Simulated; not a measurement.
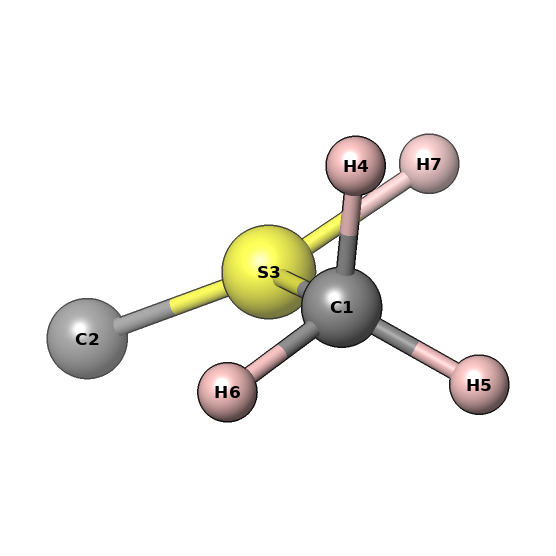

S3 lies behind C1. The molecule seen a little off the C1–S3 bond, C1 in front. Depth is shown by fading: the farther an atom, the more it takes the colour of the background. The geometry was computed by an optimisation with PBE0-D4/def2-TZVP. No frequency run is at hand to confirm it as a minimum.

Question: What is the torsion angle H4–C1–S3–C2? The sign is positive where the front bond must turn clockwise to cover the back bond.

Answer: −120°, anticlinal.

Run time: the PBE0-D4/def2-TZVP run behind this (7 atoms in its input) took 14 s (wall time) on 2 threads of Intel Xeon Platinum 8259CL. The host was shared, and the program was a development build.
